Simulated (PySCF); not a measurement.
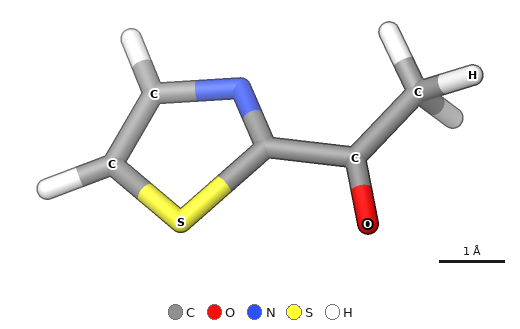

**Figure 1.** The input geometry (stick view, seen at a tilt). Bond lengths as drawn: C–C 1.36 to 1.49 Å, C–H 1.05 to 1.12 Å, C–N 1.27 to 1.37 Å, C–O 1.23 Å and C–S 1.73 to 1.83 Å.

## NMR shielding calculation of C5H5NOS

C5H5NOS, computed with GIAO KT2/pcSseg-1 NMR shielding, non-relativistic, gas phase (PySCF 2.14.0).

The geometry comes from this level: GFN2-xTB, MD frame at 5599.5 fs, 300 K. Figures and captions count atoms from 1; the log counts them from 0 in places.

### Input
```
{"job": {"kind": "nmr", "xc": "KT2", "basis": "pcSseg-1", "pop": false}, "charge": 0, "multiplicity": 1}
C     -3.341362     0.475708     1.605614
C     -2.364323     0.466024     0.485002
O     -2.474798     0.917741    -0.650308
C     -1.150029    -0.340733     0.714397
N     -0.895571    -1.000997     1.764103
C      0.335899    -1.596654     1.699240
C      0.984616    -1.539632     0.508694
S      0.157289    -0.460201    -0.559507
H     -4.102960    -0.221827     1.396575
H     -3.964160     1.398930     1.734793
H     -2.904875     0.304567     2.552329
H      0.594677    -2.039176     2.633800
H      1.902110    -1.971261     0.131743
```

The first line tells a small driver script what to run in PySCF; the rest is the geometry in Å.

Launch command:
```bash
OMP_NUM_THREADS=1 python <driver script> task.json out
```

### The program's output
```
coarse grid: 12304 points
cycle   1  E = -729.9670758960  dE =  1.356e+00  |g| = 9.322e-01  |ddm| = 3.669e+00
cycle   2  E = -727.3121887303  dE =  2.655e+00  |g| = 2.812e+00  |ddm| = 4.195e+00
cycle   3  E = -729.8917369825  dE = -2.580e+00  |g| = 8.963e-01  |ddm| = 4.030e+00
cycle   4  E = -730.1269745552  dE = -2.352e-01  |g| = 2.685e-01  |ddm| = 1.205e+00
cycle   5  E = -730.1295973310  dE = -2.623e-03  |g| = 2.480e-01  |ddm| = 5.261e-01
cycle   6  E = -730.1462262200  dE = -1.663e-02  |g| = 4.848e-02  |ddm| = 2.872e-01
cycle   7  E = -730.1467094872  dE = -4.833e-04  |g| = 2.182e-02  |ddm| = 6.410e-02
cycle   8  E = -730.1468060548  dE = -9.657e-05  |g| = 1.132e-02  |ddm| = 3.452e-02
cycle   9  E = -730.1468399129  dE = -3.386e-05  |g| = 3.925e-03  |ddm| = 1.637e-02
cycle  10  E = -730.1468438092  dE = -3.896e-06  |g| = 1.267e-03  |ddm| = 4.454e-03
final grid: 116848 points
cycle  11  E = -730.2058406316  dE = -2.147e-04  |g| = 2.221e-02  |ddm| = 5.910e-02
cycle  12  E = -730.2051638421  dE =  6.768e-04  |g| = 5.219e-02  |ddm| = 8.083e-02
cycle  13  E = -730.2059213708  dE = -7.575e-04  |g| = 1.246e-02  |ddm| = 7.115e-02
cycle  14  E = -730.2059576979  dE = -3.633e-05  |g| = 2.964e-03  |ddm| = 1.452e-02
cycle  15  E = -730.2059598956  dE = -2.198e-06  |g| = 1.184e-03  |ddm| = 4.355e-03
cycle  16  E = -730.2059601878  dE = -2.922e-07  |g| = 3.720e-04  |ddm| = 1.242e-03
cycle  17  E = -730.2059602174  dE = -2.955e-08  |g| = 7.166e-05  |ddm| = 4.478e-04
cycle  18  E = -730.2059602182  dE = -7.753e-10  |g| = 4.998e-05  |ddm| = 1.405e-04
cycle  19  E = -730.2059602188  dE = -6.701e-10  |g| = 1.719e-05  |ddm| = 6.534e-05
```

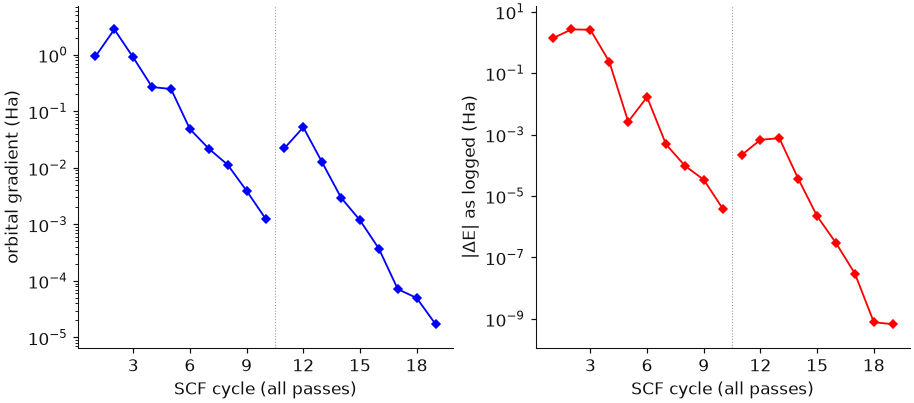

**Figure 2.** Convergence of the self-consistent field: orbital gradient and size of the energy change against the SCF cycle. The dotted line marks the change from a coarse to the final integration grid. The first 10 cycles use a coarse grid, the final grid takes over at cycle 11, and the field converges after 19 cycles in all.

```
converged SCF energy = -730.2059602188

GIAO shielding tensors (ppm)
atom      isotropic    diamagn.    paramagn.     s11        s22        s33       span
  0 C      166.468     248.608     -82.140    147.259    158.451    193.693     46.433
  1 C        2.377     246.009    -243.631    -85.502      2.083     90.550    176.052
  2 O     -292.599     404.614    -697.213   -796.214   -388.573    306.991   1103.205
  3 C       11.986     268.390    -256.404    -18.673     18.350     36.283     54.956
  4 N      -73.866     334.111    -407.977   -344.886    -80.829    204.118    549.003
  5 C       50.538     250.885    -200.347     -1.547     52.905    100.255    101.802
  6 C       60.768     264.081    -203.314    -20.958     55.703    147.559    168.517
  7 S      193.533    1060.846    -867.312     13.221    207.932    359.447    346.226
  8 H       30.209      26.386       3.822     27.136     27.946     35.544      8.408
  9 H       28.919      24.237       4.681     25.501     26.465     34.790      9.289
 10 H       28.725      30.279      -1.555     23.472     29.945     32.757      9.285
 11 H       24.103      30.332      -6.229     19.943     24.948     27.417      7.474
 12 H       23.964      31.969      -8.005     21.451     22.969     27.473      6.022
```

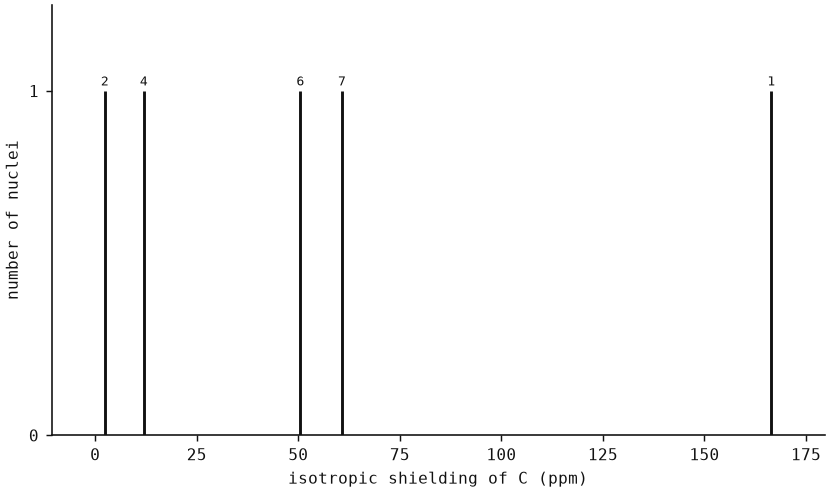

**Figure 3.** Isotropic shieldings of the carbon nuclei in this fixed geometry, labelled by atom number; shielding grows to the right, so chemical shift grows to the left. The least shielded is C2 (2.4 ppm), the most shielded C1 (166.5 ppm).

### Results in brief

| quantity | value |
| --- | --- |
| outcome | converged |
| total energy | −730.205960 hartree |
| HOMO | −6.22 eV |
| LUMO | −3.09 eV |
| dipole moment | 2.45 D |
| isotropic shielding, C | 2.4 to 166.5 ppm |
| isotropic shielding, O | −292.6 ppm |
| isotropic shielding, N | −73.9 ppm |
| isotropic shielding, S | 193.5 ppm |
| isotropic shielding, H | 24.0 to 30.2 ppm |
| hardware | 1 CPU thread, shared host |
| wall time | 21 s |
| peak memory | 0.64 GiB |

Hardware used: one thread of Intel Xeon 6985P-C. The machine was shared with other jobs.
